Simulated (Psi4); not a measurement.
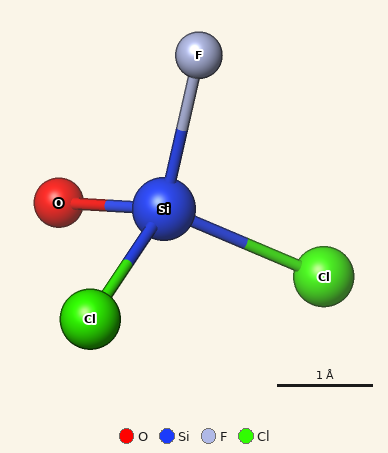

Figure 1. The structure (ball-and-stick view, seen at a tilt). Bond lengths as drawn: Cl–Si 2.01 Å, F–Si 1.81 Å and O–Si 1.64 Å.

# Run report: SiCl2OF, single-point calculation (part 1 of 2)

The run: single-point calculation of SiCl2OF, multiplicity 2. Method and program: PBE/def2-SVP, UKS, dispersion D3(BJ) (Psi4 1.11).

The input (job.inp):
```
memory 1.6 GB

molecule {
  0 2
  O
  Si 1 1.6431
  F 2 1.8098 1 113.31762
  Cl 2 2.011634 1 105.57344 3 -118.33333
  Cl 2 2.011102 1 107.16657 3 118.86972
  units angstrom
  symmetry c1
}

set globals {
  basis     def2-SVP
  reference uks
}

set reference uhf
set stability_analysis follow
set max_attempts 5
energy("scf")
set reference uks
set stability_analysis none
set guess read
set guess_mix false

e, wfn = energy("pbe-d3bj", return_wfn=True)
```

Run on 1 thread of AMD EPYC (Zen 3), 176 GiB of memory available, shared host.

Launched with:
```bash
psi4 -i job.inp -o job.out -n 1
```

Output:
```
Psi4 1.11 release

   => Loading Basis Set <=

    Name: DEF2-SVP
    Role: ORBITAL
    Keyword: BASIS

         ---------------------------------------------------------
                                   SCF
                              UHF Reference
                        1 Threads,   1525 MiB Core
         ---------------------------------------------------------

  ==> Geometry <==

    Molecular point group: c1
    Full point group: C1

    Geometry (in Angstrom), charge = 0, multiplicity = 2:

       Center              X                  Y                   Z               Mass
    ------------   -----------------  -----------------  -----------------  -----------------
         O            0.006034147640    -0.248494522488    -1.846029939360    15.994914619570
         SI           0.006034147640    -0.248494522488    -0.202929939360    27.976926534650
         F            0.006034147640    -1.910478559096     0.513439450033    18.998403162730
         CL          -1.699603551993     0.671177018908     0.337140096370    34.968852682000
         CL           1.688737546333     0.679247714767     0.390648082169    34.968852682000

  Running in c1 symmetry.

  Rotational constants: A =      0.09696  B =      0.06262  C =      0.05505 [cm^-1]
  Rotational constants: A =   2906.80439  B =   1877.20562  C =   1650.21827 [MHz]
  Nuclear repulsion =  357.855242236299148

  Charge       = 0
  Multiplicity = 2
  Electrons    = 65
  Nalpha       = 33
  Nbeta        = 32

  ==> Algorithm <==

  SCF Algorithm Type is DF.
  DIIS enabled.
  MOM disabled.
  Fractional occupation disabled.
  Guess Type is SAD.
  Energy threshold   = 1.00e-06
  Density threshold  = 1.00e-06
  Integral threshold = 1.00e-12

  ==> Primary Basis <==

  Basis Set: DEF2-SVP
    Blend: DEF2-SVP
    Number of shells: 36
    Number of basis functions: 82
    Number of Cartesian functions: 87
    Spherical Harmonics?: true
    Max angular momentum: 2

   => Loading Basis Set <=

    Name: (DEF2-SVP AUX)
    Role: JKFIT
    Keyword: DF_BASIS_SCF

  ==> Integral Setup <==

  DFHelper Memory: AOs need 0.029 GiB; user supplied 1.118 GiB.
  SCF_SUBTYPE=INCORE selected. In-core MEM_DF algorithm will be used.
  Using in-core AOs.

  ==> MemDFJK: Density-Fitted J/K Matrices <==

    J tasked:                   Yes
    K tasked:                   Yes
    wK tasked:                   No
    Memory [MiB]:              1144
    Algorithm:                 Core
    Schwarz Cutoff:           1E-12
    Mask sparsity (%):       4.5806
    Fitting Condition:        1E-10

   => Auxiliary Basis Set <=

  Basis Set: (DEF2-SVP AUX)
    Blend: DEF2-UNIVERSAL-JKFIT
    Number of shells: 164
    Number of basis functions: 538
    Number of Cartesian functions: 651
    Spherical Harmonics?: true
    Max angular momentum: 4

  Minimum eigenvalue in the overlap matrix is 1.9391702341E-02.
  Reciprocal condition number of the overlap matrix is 5.5802742300E-03.
    Using symmetric orthogonalization.

  ==> Pre-Iterations <==

  SCF Guess: Superposition of Atomic Densities via on-the-fly atomic UHF (no occupation information).

   -------------------------
    Irrep   Nso     Nmo
   -------------------------
     A         82      82
   -------------------------
    Total      82      82
   -------------------------

  ==> Iterations <==

                           Total Energy        Delta E     RMS |[F,P]|

   @DF-UHF iter SAD: -1380.84868176652571   -1.38085e+03   0.00000e+00
   @DF-UHF iter   1: -1381.44560684556473   -5.96925e-01   8.32914e-03 DIIS/ADIIS
   @DF-UHF iter   2: -1381.48426813514720   -3.86613e-02   1.02376e-02 DIIS/ADIIS
   @DF-UHF iter   3: -1381.77712872442862   -2.92861e-01   2.17505e-03 DIIS/ADIIS
   @DF-UHF iter   4: -1381.81964727072432   -4.25185e-02   1.22783e-03 DIIS/ADIIS
   @DF-UHF iter   5: -1381.83529724160076   -1.56500e-02   4.66201e-04 DIIS/ADIIS
   @DF-UHF iter   6: -1381.83684015382869   -1.54291e-03   1.20447e-04 DIIS/ADIIS
   @DF-UHF iter   7: -1381.83699366516521   -1.53511e-04   6.79784e-05 DIIS
   @DF-UHF iter   8: -1381.83703182162481   -3.81565e-05   1.97690e-05 DIIS
   @DF-UHF iter   9: -1381.83703512018928   -3.29856e-06   1.14262e-05 DIIS
   @DF-UHF iter  10: -1381.83703624105442   -1.12087e-06   5.62011e-06 DIIS
   @DF-UHF iter  11: -1381.83703678616212   -5.45108e-07   3.24340e-06 DIIS
   @DF-UHF iter  12: -1381.83703709988868   -3.13727e-07   2.48356e-06 DIIS
   @DF-UHF iter  13: -1381.83703736027019   -2.60382e-07   1.99327e-06 DIIS
   @DF-UHF iter  14: -1381.83703757515559   -2.14885e-07   1.27558e-06 DIIS
   @DF-UHF iter  15: -1381.83703765403834   -7.88827e-08   1.05970e-06 DIIS
   @DF-UHF iter  16: -1381.83703769566978   -4.16314e-08   1.03044e-06 DIIS
   @DF-UHF iter  17: -1381.83703775333311   -5.76633e-08   1.00388e-06 DIIS
   @DF-UHF iter  18: -1381.83703790944014   -1.56107e-07   9.33797e-07 DIIS
  Energy and wave function converged.

    Wavefunction stable under totally symmetric rotations.
    Lowest totally symmetric eigenvalue: 0.005779
    Lowest UHF->UHF stability eigenvalues:
       A 0.005779

    Stability analysis over.

  ==> Post-Iterations <==

   @Spin Contamination Metric:   5.403412627E-03
   @S^2 Expected:                7.500000000E-01
   @S^2 Observed:                7.554034126E-01
   @S   Expected:                5.000000000E-01
   @S   Observed:                5.000000000E-01

    Orbital Energies [Eh]
    ---------------------

    Alpha Occupied:

       1A   -104.841708     2A   -104.841002     3A    -68.949385
       4A    -26.281128     5A    -20.673601     6A    -10.606500
       7A    -10.605808     8A     -8.081196     9A     -8.080544
      10A     -8.078339    11A     -8.078036    12A     -8.077671
      13A     -8.077338    14A     -6.301248    15A     -4.414266
      16A     -4.413701    17A     -4.411954    18A     -1.522176
      19A     -1.410739    20A     -1.162800    21A     -1.139496
      22A     -0.758769    23A     -0.724619    24A     -0.677213
      25A     -0.660923    26A     -0.646208    27A     -0.619169
      28A     -0.601751    29A     -0.579422    30A     -0.534577
      31A     -0.520841    32A     -0.511552    33A     -0.501873

    Alpha Virtual:

      34A      0.136155    35A      0.181166    36A      0.200669
      37A      0.223146    38A      0.263002    39A      0.447739
      40A      0.524608    41A      0.549357    42A      0.551449
      43A      0.576497    44A      0.668033    45A      0.732471
      46A      0.762369    47A      0.822556    48A      0.873560
      49A      0.979727    50A      0.981443    51A      0.986958
      52A      0.987519    53A      0.987837    54A      1.038131
      55A      1.039326    56A      1.051638    57A      1.119462
      58A      1.172621    59A      1.195471    60A      1.208150
      61A      1.227467    62A      1.239402    63A      1.246281
      64A      1.307079    65A      1.341194    66A      1.438452
      67A      1.556422    68A      1.557541    69A      1.635005
      70A      1.672254    71A      1.702266    72A      2.046956
      73A      2.844027    74A      2.845062    75A      2.955462
      76A      3.006356    77A      3.394554    78A      3.471998
      79A      3.478070    80A      3.507468    81A      3.520942
      82A      3.741491

    Beta Occupied:

       1A   -104.841452     2A   -104.840689     3A    -68.949906
       4A    -26.281416     5A    -20.633957     6A    -10.606236
       7A    -10.605483     8A     -8.080620     9A     -8.079845
      10A     -8.077925    11A     -8.077713    12A     -8.077190
      13A     -8.076916    14A     -6.302050    15A     -4.414858
      16A     -4.414782    17A     -4.412534    18A     -1.522792
      19A     -1.261613    20A     -1.155412    21A     -1.136939
      22A     -0.745215    23A     -0.661343    24A     -0.651900
      25A     -0.650264    26A     -0.604029    27A     -0.587551
      28A     -0.569182    29A     -0.530812    30A     -0.513819
      31A     -0.512679    32A     -0.501868

    Beta Virtual:

      33A      0.012666    34A      0.139329    35A      0.185815
      36A      0.207330    37A      0.264691    38A      0.274910
      39A      0.448246    40A      0.524838    41A      0.552734
      42A      0.574181    43A      0.578881    44A      0.670379
      45A      0.733799    46A      0.765867    47A      0.824375
      48A      0.885618    49A      0.980891    50A      0.984880
      51A      0.988644    52A      0.989651    53A      0.991529
      54A      1.044539    55A      1.053779    56A      1.056653
      57A      1.126617    58A      1.182770    59A      1.199227
      60A      1.215096    61A      1.240169    62A      1.242180
      63A      1.319701    64A      1.350381    65A      1.375813
      66A      1.457721    67A      1.556796    68A      1.560145
      69A      1.644829    70A      1.679343    71A      1.710870
      72A      2.047614    73A      2.962583    74A      2.963982
      75A      3.024251    76A      3.066500    77A      3.431623
      78A      3.471974    79A      3.483311    80A      3.507288
      81A      3.522259    82A      3.741870

    Final Occupation by Irrep:
              A
    DOCC [    32 ]
    SOCC [     1 ]
    NA   [    33 ]
    NB   [    32 ]

  @DF-UHF Final Energy: -1381.83703790944014

   => Energetics <=

    Nuclear Repulsion Energy =            357.8552422362991479
    One-Electron Energy =               -2625.6199665639769592
    Two-Electron Energy =                 885.9276864182376130
    Total Energy =                      -1381.8370379094403688

  UHF NO Occupations:
  HONO-2 :   31  A 1.9994024
  HONO-1 :   32  A 1.9985580
  HONO-0 :   33  A 1.0000000
  LUNO+0 :   34  A 0.0014420
  LUNO+1 :   35  A 0.0005976
  LUNO+2 :   36  A 0.0003579
  LUNO+3 :   37  A 0.0002844

Computation Completed

Properties will be evaluated at   0.000000,   0.000000,   0.000000 [a0]

Properties computed using the SCF density matrix

 Multipole Moments:

 ------------------------------------------------------------------------------------
     Multipole            Electronic (a.u.)      Nuclear  (a.u.)        Total (a.u.)
 ------------------------------------------------------------------------------------

 L = 1.  Multiply by 2.5417464519 to convert [e a0] to [Debye]
 Dipole X            :          0.0131215            0.0044153            0.0175368
 Dipole Y            :          0.0639929            0.5594231            0.6234160
 Dipole Z            :          1.1809372           -1.1638910            0.0170462
 Magnitude           :                                                    0.6238955

 ------------------------------------------------------------------------------------

	total time  =          6 seconds =       0.10 minutes

   => Loading Basis Set <=

    Name: DEF2-SVP
    Role: ORBITAL
    Keyword: BASIS

   => PBE-D3(BJ): Empirical Dispersion <=

        s6 =       1.000000
        s8 =       0.787500
        a1 =       0.428900
        a2 =       4.440700

         ---------------------------------------------------------
                                   SCF
                              UKS Reference
                        1 Threads,   1525 MiB Core
         ---------------------------------------------------------

  ==> Geometry <==

    Molecular point group: c1
    Full point group: C1

    Geometry (in Angstrom), charge = 0, multiplicity = 2:
```

The Psi4 run behind this (5 atoms in its input) needed 17 s (wall time) on one thread of AMD EPYC 7R43 (Zen 3). The machine was shared, so the time is rough.
